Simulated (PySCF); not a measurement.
**CF3 (trifluoromethyl radical) at 4 levels**

Wanted: a comparison of 4 runs (U-r2SCAN/def2-SVPD, U-revPBE/def2-SVPD, UBLYP/def2-SVPD, UPBE/def2-SVPD) of CF3 (trifluoromethyl radical). Input form: a Python script.

The results are computed with PySCF 2.14.0.

### 1 Starting point

CF3 has 4 atoms, charge 0, and is taken as a doublet. As SMILES, `F[C](F)F`. The shape is that of a PBE0-D4/def2-TZVP optimisation.

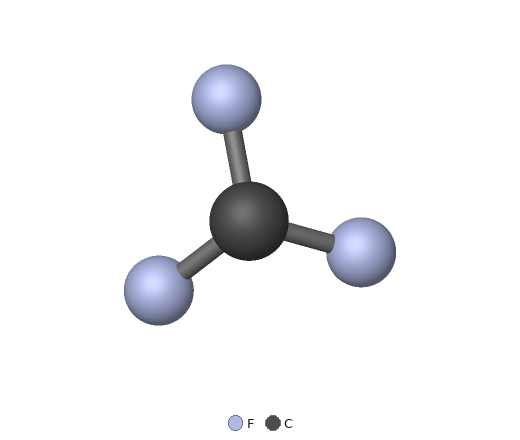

The structure, seen from a chosen angle (fluorine light blue, carbon dark grey).

### 2 The energy at U-r2SCAN/def2-SVPD (run 1)

input.py reads:

```python
from pyscf import gto, dft

mol = gto.M(
    atom=[
    ('F', (-1.227500, 0.024900, 0.265400)),
    ('C', (-0.039500, -0.059500, -0.286700)),
    ('F', (0.658900, -1.044900, 0.227300)),
    ('F', (0.608100, 1.079500, -0.205900)),
],
    verbose=3,
    basis='def2-svpd',
    max_memory=1860,
    charge=0,
    spin=1,
)

ks = dft.UKS(mol, xc='r2scan')
ks.conv_tol = 1e-10
ks.grids.level = 5
ks.kernel()
if not ks.converged:
    ks = ks.newton().run(ks.mo_coeff, ks.mo_occ)

e_final = ks.e_tot
print('E = %.10f Eh' % e_final)
```

Launch:

```bash
$ OMP_NUM_THREADS=1 python input.py
```

Log:

```text
converged SCF energy = -337.185160205807  <S^2> = 0.75242721  2S+1 = 2.0024257
E = -337.1851602058 Eh
```

Run time: 43 s. Hardware: 1 thread of Arm Neoverse V2, shared host; peak memory 0.5 GiB.

### 3 The energy at U-revPBE/def2-SVPD (run 2)

input.xyz reads:

```xyz
4

F     -1.227500     0.024900     0.265400
C     -0.039500    -0.059500    -0.286700
F      0.658900    -1.044900     0.227300
F      0.608100     1.079500    -0.205900
```

calc.py reads:

```python
from pyscf import gto, dft

mol = gto.Mole()
mol.atom = 'input.xyz'
mol.basis = 'def2-svpd'
mol.verbose = 4
mol.spin = 1
mol.max_memory = 1860
mol.charge = 0
mol.build()

myscf = dft.UKS(mol, xc='revpbe')
myscf.grids.level = 5
myscf.conv_tol = 1e-10
myscf.kernel()
if not myscf.converged:
    myscf = myscf.newton().run(myscf.mo_coeff, myscf.mo_occ)

energy = myscf.e_tot
print('E(%s) = %.9f' % ('REVPBE', energy))
```

Launch:

```bash
$ OMP_NUM_THREADS=1 python calc.py
```

Log:

```text
PySCF version 2.14.0

[... 100 lines left out ...]
converged SCF energy = -337.225017952688  <S^2> = 0.75141104  2S+1 = 2.0014105
E(REVPBE) = -337.225017953
```

Run time: 18 s. Hardware: 1 thread of Arm Neoverse V2, shared host; peak memory 0.45 GiB.

### 4 A single-point energy at UBLYP/def2-SVPD (run 3)

job.py reads:

```python
from pyscf import gto, dft

mol = gto.M(
    atom='''
F     -2.319639     0.047054     0.501533
C     -0.074644    -0.112439    -0.541784
F      1.245141    -1.974575     0.429535
F      1.149142     2.039959    -0.389095
''',
    basis='def2-svpd',
    unit='bohr',
    verbose=3,
    max_memory=1860,
    spin=1,
)

mf = dft.UKS(mol)
mf.xc = 'blyp'
mf.conv_tol = 1e-10
mf.grids.level = 5
mf.kernel()
if not mf.converged:
    mf = mf.newton().run(mf.mo_coeff, mf.mo_occ)

e_tot = mf.e_tot
print(f'total energy: {e_tot:.8f} hartree')
```

Launch:

```bash
$ OMP_NUM_THREADS=1 python job.py
```

Log:

```text
WARN: HOMO -0.158133973951514 >= LUMO -0.158133973951512

converged SCF energy = -337.302105259262  <S^2> = 0.75121246  2S+1 = 2.0012121
total energy: -337.30210526 hartree
```

Wall time 18 s (1 thread of Arm Neoverse V2, shared host); peak memory 0.45 GiB.

### 5 The energy at UPBE/def2-SVPD (run 4)

input.py reads:

```python
from pyscf import gto, dft

system = gto.M(
    atom='F -1.227500 0.024900 0.265400; C -0.039500 -0.059500 -0.286700; F 0.658900 -1.044900 0.227300; F 0.608100 1.079500 -0.205900',
    max_memory=1860,
    basis='def2-svpd',
    spin=1,
    verbose=4,
)

myscf = dft.UKS(system, xc='pbe')
myscf.grids.level = 5
myscf.conv_tol = 1e-10
myscf.kernel()
if not myscf.converged:
    myscf = myscf.newton().run(myscf.mo_coeff, myscf.mo_occ)

e_final = myscf.e_tot
print('Final energy', e_final)
```

Launch:

```bash
$ OMP_NUM_THREADS=1 python input.py
```

Log:

```text
PySCF version 2.14.0

[... 56 lines left out ...]
WARN: HOMO -0.161558675058371 >= LUMO -0.161558675058373
[... 46 lines left out ...]
converged SCF energy = -337.012689931893  <S^2> = 0.75127267  2S+1 = 2.0012723
Final energy -337.0126899318932
```

It took 18 s on 1 thread of Arm Neoverse V2, shared host; peak memory 0.45 GiB.

### 6 All runs side by side

| run | level | energy (Eh) | dipole moment (D) | HOMO energy (eV) | LUMO energy (eV) | wall time |
| --- | --- | --- | --- | --- | --- | --- |
| 1 | U-r2SCAN/def2-SVPD | -337.185160 | 0.30 | -6.80 | -2.92 | 43 s |
| 2 | U-revPBE/def2-SVPD | -337.225018 | 0.21 | -6.15 | -3.61 | 18 s |
| 3 | UBLYP/def2-SVPD | -337.302105 | 0.22 | -6.12 | -3.92 | 18 s |
| 4 | UPBE/def2-SVPD | -337.012690 | 0.20 | -6.20 | -3.76 | 18 s |

### 7 Outcome

| quantity | value |
| --- | --- |
| run 4: total energy | -337.01269 Eh |
| run 4: dipole moment | 0.20 D |
| run 4: HOMO energy (highest over α and β) | -6.20 eV |
| run 4: LUMO energy (lowest over α and β) | -3.76 eV |
| run 4: ⟨S²⟩ | 0.751 |

What this shows: The dipole moment (its size) runs from 0.20 D (UPBE/def2-SVPD) to 0.30 D (U-r2SCAN/def2-SVPD). Totals of different functionals can't be ranked against each other. All runs together took 96 s, the longest 43 s.
